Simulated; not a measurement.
## Run report: Ge$_{2}$H$_{6}$, molecular dynamics (part 1 of 3)

Ge$_{2}$H$_{6}$, computed with RKS PBE-D4/def2-SVP.

It belongs to a series of runs on one base structure; here: dynamics from the highest image of the converged band. Figures and captions count atoms from 1; the log counts them from 0 in places.

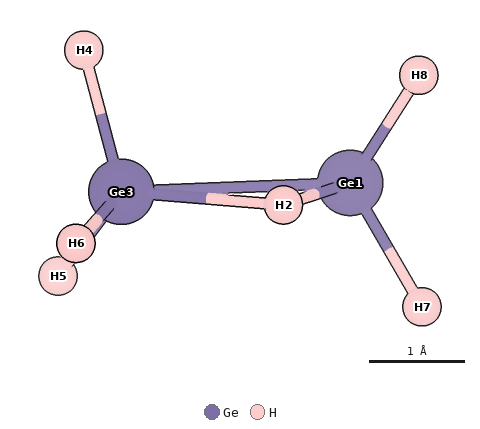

*The input geometry (ball-and-stick view, seen at a tilt; atoms are numbered from 1 in the order of the input). Sticks mark near contacts.*

Bond lengths as drawn: Ge–Ge 2.54 Å and Ge–H 1.55 to 1.88 Å.

Input:
```yaml
crystal:
  periodic: [false, false, false]
  atoms:
    - { symbol: Ge, position_ang: [0.05506, -0.146164, -0.466722] }
    - { symbol: H, position_ang: [0.736453, 0.195428, 1.108133] }
    - { symbol: Ge, position_ang: [2.451976, 0.007841, 0.350289] }
    - { symbol: H, position_ang: [2.852024, -1.485771, 0.345717] }
    - { symbol: H, position_ang: [3.131997, 0.820992, -0.78318] }
    - { symbol: H, position_ang: [2.911286, 0.645443, 1.695454] }
    - { symbol: H, position_ang: [-0.709091, 1.184516, -0.10681] }
    - { symbol: H, position_ang: [-0.676603, -1.222284, 0.42022] }
basis:
  gaussian: { orbitals: def2-SVP }
hamiltonian:
  xc: pbe
  dispersion: d4
md:
  timestep: 0.5
  n_steps: 200
  ensemble: nve
  temperature: 100.0
  initial_velocities: maxwell_boltzmann
  seed: 7077
```

Launch command:
```bash
dft run input.yaml --threads 2 --pin off --max-ram 3072MiB --backend cpu --events-out ev --progress --plain --runs-dir out
```

Log:
```
Engine: dft, aarch64-unknown-linux-gnu
Functional definition: PBE
  parameter kappa = 0.804
  parameter beta = 0.06672455060314922
  exchange = pbe_x(kappa = kappa, mu = beta*pi^2/3)
  correlation = pbe_c(beta = beta)
1050 factors; their error is unknown
mean field evaluation 1: about -113099.2526 eV, gradient 2.9e1 eV
mean field evaluation 2: about -113099.3117 eV, gradient 3.2e1 eV
mean field evaluation 4: about -113100.5306 eV, gradient 1.2e0 eV
mean field evaluation 8: about -113100.4664 eV, gradient 2.0e-2 eV
mean field -113100.46639574 eV, -4156.3654777938 hartree, gradient 8.6e-6 eV, S^2 0.000000; 0 other end points of the search recorded, 0 dependent functions left out
the calculation of the forces begins
reference -113100.46643171 eV, -4156.3654791157 hartree; 35, 35 occupied and 59, 59 virtual orbitals, 1050 factors
md step     0: t =     0.00 fs  T =   100.0 K  F+E_penalty+E_count = -113100.59845726 eV  E_kin = 0.077556 eV  conserved = -113100.52090126 eV  (24 SCF iters)
these checks for a lower state are left out or cut short: starts, cluster_reference, orbital_swaps, neighbouring_geometries, increment
1050 factors; their error is unknown
mean field evaluation 16: about -113100.5343 eV, gradient 5.0e-1 eV
mean field -113100.46490410 eV, -4156.3654229771 hartree, gradient 7.4e-5 eV, S^2 0.000000; 0 other end points of the search recorded, 0 dependent functions left out
the calculation of the forces begins
reference -113100.46494004 eV, -4156.3654242980 hartree; 35, 35 occupied and 59, 59 virtual orbitals, 1050 factors
md step     1: t =     0.50 fs  T =    98.1 K  F+E_penalty+E_count = -113100.59695791 eV  E_kin = 0.076064 eV  conserved = -113100.52089356 eV  (25 SCF iters)
[... from here on the SCF iterations and repeated set-up lines of each step are left out, up to the last step ...]
md step     2: t =     1.00 fs  T =    92.6 K  F+E_penalty+E_count = -113100.59270839 eV  E_kin = 0.071847 eV  conserved = -113100.52086116 eV  (25 SCF iters)
md step     3: t =     1.50 fs  T =    84.4 K  F+E_penalty+E_count = -113100.58624175 eV  E_kin = 0.065435 eV  conserved = -113100.52080714 eV  (25 SCF iters)
md step     4: t =     2.00 fs  T =    74.4 K  F+E_penalty+E_count = -113100.57842281 eV  E_kin = 0.057683 eV  conserved = -113100.52073975 eV  (25 SCF iters)
md step     5: t =     2.50 fs  T =    64.0 K  F+E_penalty+E_count = -113100.57032472 eV  E_kin = 0.049655 eV  conserved = -113100.52066953 eV  (25 SCF iters)
md step     6: t =     3.00 fs  T =    54.7 K  F+E_penalty+E_count = -113100.56305932 eV  E_kin = 0.042450 eV  conserved = -113100.52060902 eV  (25 SCF iters)
md step     7: t =     3.50 fs  T =    47.7 K  F+E_penalty+E_count = -113100.55758456 eV  E_kin = 0.037016 eV  conserved = -113100.52056864 eV  (21 SCF iters)
md step     8: t =     4.00 fs  T =    43.8 K  F+E_penalty+E_count = -113100.55453555 eV  E_kin = 0.033979 eV  conserved = -113100.52055608 eV  (21 SCF iters)
md step     9: t =     4.50 fs  T =    43.2 K  F+E_penalty+E_count = -113100.55411099 eV  E_kin = 0.033538 eV  conserved = -113100.52057274 eV  (21 SCF iters)
md step    10: t =     5.00 fs  T =    45.7 K  F+E_penalty+E_count = -113100.55604825 eV  E_kin = 0.035434 eV  conserved = -113100.52061451 eV  (21 SCF iters)
md step    11: t =     5.50 fs  T =    50.3 K  F+E_penalty+E_count = -113100.55968765 eV  E_kin = 0.039015 eV  conserved = -113100.52067235 eV  (25 SCF iters)
md step    12: t =     6.00 fs  T =    55.9 K  F+E_penalty+E_count = -113100.56411114 eV  E_kin = 0.043376 eV  conserved = -113100.52073507 eV  (25 SCF iters)
md step    13: t =     6.50 fs  T =    61.3 K  F+E_penalty+E_count = -113100.56831951 eV  E_kin = 0.047528 eV  conserved = -113100.52079159 eV  (25 SCF iters)
md step    14: t =     7.00 fs  T =    65.2 K  F+E_penalty+E_count = -113100.57140867 eV  E_kin = 0.050576 eV  conserved = -113100.52083246 eV  (25 SCF iters)
md step    15: t =     7.50 fs  T =    66.9 K  F+E_penalty+E_count = -113100.57271366 eV  E_kin = 0.051861 eV  conserved = -113100.52085226 eV  (25 SCF iters)
md step    16: t =     8.00 fs  T =    65.8 K  F+E_penalty+E_count = -113100.57189582 eV  E_kin = 0.051046 eV  conserved = -113100.52084988 eV  (25 SCF iters)
md step    17: t =     8.50 fs  T =    62.1 K  F+E_penalty+E_count = -113100.56896797 eV  E_kin = 0.048141 eV  conserved = -113100.52082731 eV  (25 SCF iters)
md step    18: t =     9.00 fs  T =    56.1 K  F+E_penalty+E_count = -113100.56426541 eV  E_kin = 0.043476 eV  conserved = -113100.52078898 eV  (25 SCF iters)
md step    19: t =     9.50 fs  T =    48.5 K  F+E_penalty+E_count = -113100.55837561 eV  E_kin = 0.037634 eV  conserved = -113100.52074114 eV  (25 SCF iters)
md step    20: t =    10.00 fs  T =    40.4 K  F+E_penalty+E_count = -113100.55204224 eV  E_kin = 0.031352 eV  conserved = -113100.52069038 eV  (25 SCF iters)
md step    21: t =    10.50 fs  T =    32.8 K  F+E_penalty+E_count = -113100.54606091 eV  E_kin = 0.025418 eV  conserved = -113100.52064298 eV  (25 SCF iters)
md step    22: t =    11.00 fs  T =    26.5 K  F+E_penalty+E_count = -113100.54117884 eV  E_kin = 0.020575 eV  conserved = -113100.52060428 eV  (21 SCF iters)
md step    23: t =    11.50 fs  T =    22.5 K  F+E_penalty+E_count = -113100.53800890 eV  E_kin = 0.017430 eV  conserved = -113100.52057929 eV  (21 SCF iters)
md step    24: t =    12.00 fs  T =    21.1 K  F+E_penalty+E_count = -113100.53695916 eV  E_kin = 0.016390 eV  conserved = -113100.52056897 eV  (21 SCF iters)
md step    25: t =    12.50 fs  T =    22.7 K  F+E_penalty+E_count = -113100.53819436 eV  E_kin = 0.017619 eV  conserved = -113100.52057525 eV  (21 SCF iters)
md step    26: t =    13.00 fs  T =    27.1 K  F+E_penalty+E_count = -113100.54161438 eV  E_kin = 0.021017 eV  conserved = -113100.52059765 eV  (21 SCF iters)
md step    27: t =    13.50 fs  T =    33.8 K  F+E_penalty+E_count = -113100.54686335 eV  E_kin = 0.026229 eV  conserved = -113100.52063415 eV  (21 SCF iters)
md step    28: t =    14.00 fs  T =    42.1 K  F+E_penalty+E_count = -113100.55336361 eV  E_kin = 0.032683 eV  conserved = -113100.52068100 eV  (26 SCF iters)
md step    29: t =    14.50 fs  T =    51.1 K  F+E_penalty+E_count = -113100.56037485 eV  E_kin = 0.039642 eV  conserved = -113100.52073283 eV  (25 SCF iters)
md step    30: t =    15.00 fs  T =    59.7 K  F+E_penalty+E_count = -113100.56707665 eV  E_kin = 0.046292 eV  conserved = -113100.52078437 eV  (25 SCF iters)
md step    31: t =    15.50 fs  T =    66.8 K  F+E_penalty+E_count = -113100.57266396 eV  E_kin = 0.051835 eV  conserved = -113100.52082862 eV  (25 SCF iters)
md step    32: t =    16.00 fs  T =    71.7 K  F+E_penalty+E_count = -113100.57645414 eV  E_kin = 0.055595 eV  conserved = -113100.52085890 eV  (25 SCF iters)
md step    33: t =    16.50 fs  T =    73.6 K  F+E_penalty+E_count = -113100.57798845 eV  E_kin = 0.057118 eV  conserved = -113100.52087017 eV  (25 SCF iters)
md step    34: t =    17.00 fs  T =    72.5 K  F+E_penalty+E_count = -113100.57711246 eV  E_kin = 0.056253 eV  conserved = -113100.52085962 eV  (25 SCF iters)
md step    35: t =    17.50 fs  T =    68.6 K  F+E_penalty+E_count = -113100.57401899 eV  E_kin = 0.053192 eV  conserved = -113100.52082740 eV  (25 SCF iters)
md step    36: t =    18.00 fs  T =    62.5 K  F+E_penalty+E_count = -113100.56923988 eV  E_kin = 0.048462 eV  conserved = -113100.52077818 eV  (25 SCF iters)
md step    37: t =    18.50 fs  T =    55.3 K  F+E_penalty+E_count = -113100.56357474 eV  E_kin = 0.042856 eV  conserved = -113100.52071908 eV  (25 SCF iters)
md step    38: t =    19.00 fs  T =    48.1 K  F+E_penalty+E_count = -113100.55796818 eV  E_kin = 0.037307 eV  conserved = -113100.52066089 eV  (25 SCF iters)
md step    39: t =    19.50 fs  T =    42.2 K  F+E_penalty+E_count = -113100.55334564 eV  E_kin = 0.032732 eV  conserved = -113100.52061403 eV  (25 SCF iters)
md step    40: t =    20.00 fs  T =    38.5 K  F+E_penalty+E_count = -113100.55044708 eV  E_kin = 0.029860 eV  conserved = -113100.52058755 eV  (21 SCF iters)
md step    41: t =    20.50 fs  T =    37.5 K  F+E_penalty+E_count = -113100.54968944 eV  E_kin = 0.029103 eV  conserved = -113100.52058638 eV  (25 SCF iters)
md step    42: t =    21.00 fs  T =    39.3 K  F+E_penalty+E_count = -113100.55109208 eV  E_kin = 0.030482 eV  conserved = -113100.52061023 eV  (21 SCF iters)
md step    43: t =    21.50 fs  T =    43.4 K  F+E_penalty+E_count = -113100.55428082 eV  E_kin = 0.033627 eV  conserved = -113100.52065349 eV  (25 SCF iters)
md step    44: t =    22.00 fs  T =    48.8 K  F+E_penalty+E_count = -113100.55856924 eV  E_kin = 0.037861 eV  conserved = -113100.52070791 eV  (25 SCF iters)
md step    45: t =    22.50 fs  T =    54.6 K  F+E_penalty+E_count = -113100.56309189 eV  E_kin = 0.042329 eV  conserved = -113100.52076331 eV  (25 SCF iters)
md step    46: t =    23.00 fs  T =    59.5 K  F+E_penalty+E_count = -113100.56696250 eV  E_kin = 0.046152 eV  conserved = -113100.52081052 eV  (25 SCF iters)
md step    47: t =    23.50 fs  T =    62.6 K  F+E_penalty+E_count = -113100.56942091 eV  E_kin = 0.048579 eV  conserved = -113100.52084225 eV  (25 SCF iters)
md step    48: t =    24.00 fs  T =    63.3 K  F+E_penalty+E_count = -113100.56994653 eV  E_kin = 0.049092 eV  conserved = -113100.52085471 eV  (25 SCF iters)
md step    49: t =    24.50 fs  T =    61.2 K  F+E_penalty+E_count = -113100.56832166 eV  E_kin = 0.047474 eV  conserved = -113100.52084729 eV  (25 SCF iters)
md step    50: t =    25.00 fs  T =    56.5 K  F+E_penalty+E_count = -113100.56464365 eV  E_kin = 0.043822 eV  conserved = -113100.52082208 eV  (25 SCF iters)
md step    51: t =    25.50 fs  T =    49.7 K  F+E_penalty+E_count = -113100.55929237 eV  E_kin = 0.038509 eV  conserved = -113100.52078354 eV  (25 SCF iters)
md step    52: t =    26.00 fs  T =    41.4 K  F+E_penalty+E_count = -113100.55286301 eV  E_kin = 0.032126 eV  conserved = -113100.52073721 eV  (25 SCF iters)
md step    53: t =    26.50 fs  T =    32.7 K  F+E_penalty+E_count = -113100.54607908 eV  E_kin = 0.025390 eV  conserved = -113100.52068904 eV  (25 SCF iters)
md step    54: t =    27.00 fs  T =    24.6 K  F+E_penalty+E_count = -113100.53969774 eV  E_kin = 0.019053 eV  conserved = -113100.52064461 eV  (25 SCF iters)
md step    55: t =    27.50 fs  T =    17.8 K  F+E_penalty+E_count = -113100.53441840 eV  E_kin = 0.013810 eV  conserved = -113100.52060841 eV  (21 SCF iters)
md step    56: t =    28.00 fs  T =    13.2 K  F+E_penalty+E_count = -113100.53080551 eV  E_kin = 0.010220 eV  conserved = -113100.52058530 eV  (21 SCF iters)
md step    57: t =    28.50 fs  T =    11.2 K  F+E_penalty+E_count = -113100.52922459 eV  E_kin = 0.008648 eV  conserved = -113100.52057706 eV  (18 SCF iters)
md step    58: t =    29.00 fs  T =    11.9 K  F+E_penalty+E_count = -113100.52980706 eV  E_kin = 0.009222 eV  conserved = -113100.52058535 eV  (18 SCF iters)
md step    59: t =    29.50 fs  T =    15.2 K  F+E_penalty+E_count = -113100.53243312 eV  E_kin = 0.011825 eV  conserved = -113100.52060777 eV  (20 SCF iters)
md step    60: t =    30.00 fs  T =    20.8 K  F+E_penalty+E_count = -113100.53674920 eV  E_kin = 0.016106 eV  conserved = -113100.52064270 eV  (21 SCF iters)
md step    61: t =    30.50 fs  T =    27.7 K  F+E_penalty+E_count = -113100.54220334 eV  E_kin = 0.021517 eV  conserved = -113100.52068637 eV  (25 SCF iters)
md step    62: t =    31.00 fs  T =    35.3 K  F+E_penalty+E_count = -113100.54810838 eV  E_kin = 0.027375 eV  conserved = -113100.52073363 eV  (25 SCF iters)
md step    63: t =    31.50 fs  T =    42.5 K  F+E_penalty+E_count = -113100.55372375 eV  E_kin = 0.032946 eV  conserved = -113100.52077770 eV  (25 SCF iters)
md step    64: t =    32.00 fs  T =    48.4 K  F+E_penalty+E_count = -113100.55835465 eV  E_kin = 0.037541 eV  conserved = -113100.52081401 eV  (25 SCF iters)
md step    65: t =    32.50 fs  T =    52.4 K  F+E_penalty+E_count = -113100.56144574 eV  E_kin = 0.040610 eV  conserved = -113100.52083598 eV  (25 SCF iters)
md step    66: t =    33.00 fs  T =    53.9 K  F+E_penalty+E_count = -113100.56267282 eV  E_kin = 0.041833 eV  conserved = -113100.52083959 eV  (25 SCF iters)
md step    67: t =    33.50 fs  T =    53.1 K  F+E_penalty+E_count = -113100.56200296 eV  E_kin = 0.041180 eV  conserved = -113100.52082344 eV  (25 SCF iters)
md step    68: t =    34.00 fs  T =    50.2 K  F+E_penalty+E_count = -113100.55971355 eV  E_kin = 0.038924 eV  conserved = -113100.52078958 eV  (25 SCF iters)
md step    69: t =    34.50 fs  T =    45.9 K  F+E_penalty+E_count = -113100.55635794 eV  E_kin = 0.035614 eV  conserved = -113100.52074349 eV  (25 SCF iters)
md step    70: t =    35.00 fs  T =    41.2 K  F+E_penalty+E_count = -113100.55267747 eV  E_kin = 0.031984 eV  conserved = -113100.52069351 eV  (25 SCF iters)
md step    71: t =    35.50 fs  T =    37.2 K  F+E_penalty+E_count = -113100.54947091 eV  E_kin = 0.028822 eV  conserved = -113100.52064891 eV  (25 SCF iters)
md step    72: t =    36.00 fs  T =    34.6 K  F+E_penalty+E_count = -113100.54744726 eV  E_kin = 0.026829 eV  conserved = -113100.52061834 eV  (25 SCF iters)
md step    73: t =    36.50 fs  T =    34.1 K  F+E_penalty+E_count = -113100.54709167 eV  E_kin = 0.026485 eV  conserved = -113100.52060680 eV  (21 SCF iters)
md step    74: t =    37.00 fs  T =    36.1 K  F+E_penalty+E_count = -113100.54857999 eV  E_kin = 0.027963 eV  conserved = -113100.52061703 eV  (21 SCF iters)
md step    75: t =    37.50 fs  T =    40.1 K  F+E_penalty+E_count = -113100.55175112 eV  E_kin = 0.031106 eV  conserved = -113100.52064539 eV  (21 SCF iters)
md step    76: t =    38.00 fs  T =    45.7 K  F+E_penalty+E_count = -113100.55615363 eV  E_kin = 0.035468 eV  conserved = -113100.52068613 eV  (25 SCF iters)
md step    77: t =    38.50 fs  T =    52.1 K  F+E_penalty+E_count = -113100.56113949 eV  E_kin = 0.040408 eV  conserved = -113100.52073109 eV  (25 SCF iters)
md step    78: t =    39.00 fs  T =    58.3 K  F+E_penalty+E_count = -113100.56598797 eV  E_kin = 0.045215 eV  conserved = -113100.52077257 eV  (25 SCF iters)
md step    79: t =    39.50 fs  T =    63.5 K  F+E_penalty+E_count = -113100.57002761 eV  E_kin = 0.049223 eV  conserved = -113100.52080416 eV  (25 SCF iters)
md step    80: t =    40.00 fs  T =    66.9 K  F+E_penalty+E_count = -113100.57273674 eV  E_kin = 0.051914 eV  conserved = -113100.52082232 eV  (25 SCF iters)
md step    81: t =    40.50 fs  T =    68.3 K  F+E_penalty+E_count = -113100.57380683 eV  E_kin = 0.052981 eV  conserved = -113100.52082580 eV  (25 SCF iters)
md step    82: t =    41.00 fs  T =    67.5 K  F+E_penalty+E_count = -113100.57316671 eV  E_kin = 0.052352 eV  conserved = -113100.52081461 eV  (25 SCF iters)
md step    83: t =    41.50 fs  T =    64.7 K  F+E_penalty+E_count = -113100.57097422 eV  E_kin = 0.050183 eV  conserved = -113100.52079168 eV  (25 SCF iters)
md step    84: t =    42.00 fs  T =    60.4 K  F+E_penalty+E_count = -113100.56757626 eV  E_kin = 0.046816 eV  conserved = -113100.52076066 eV  (25 SCF iters)
md step    85: t =    42.50 fs  T =    55.1 K  F+E_penalty+E_count = -113100.56345232 eV  E_kin = 0.042727 eV  conserved = -113100.52072570 eV  (25 SCF iters)
md step    86: t =    43.00 fs  T =    49.6 K  F+E_penalty+E_count = -113100.55914835 eV  E_kin = 0.038457 eV  conserved = -113100.52069107 eV  (25 SCF iters)
md step    87: t =    43.50 fs  T =    44.5 K  F+E_penalty+E_count = -113100.55520855 eV  E_kin = 0.034548 eV  conserved = -113100.52066061 eV  (25 SCF iters)
md step    88: t =    44.00 fs  T =    40.6 K  F+E_penalty+E_count = -113100.55211257 eV  E_kin = 0.031475 eV  conserved = -113100.52063771 eV  (21 SCF iters)
md step    89: t =    44.50 fs  T =    38.2 K  F+E_penalty+E_count = -113100.55022191 eV  E_kin = 0.029597 eV  conserved = -113100.52062467 eV  (21 SCF iters)
md step    90: t =    45.00 fs  T =    37.5 K  F+E_penalty+E_count = -113100.54974112 eV  E_kin = 0.029118 eV  conserved = -113100.52062293 eV  (22 SCF iters)
md step    91: t =    45.50 fs  T =    38.8 K  F+E_penalty+E_count = -113100.55069534 eV  E_kin = 0.030062 eV  conserved = -113100.52063290 eV  (22 SCF iters)
```

Cost: the PBE-D4/def2-SVP dynamics run behind this (8 atoms in its input) needed 4.2 min of wall time on 2 threads of Arm Neoverse V1, with a peak memory of 0.14 GiB. The host was shared, so the time is rough. The program was a development build.
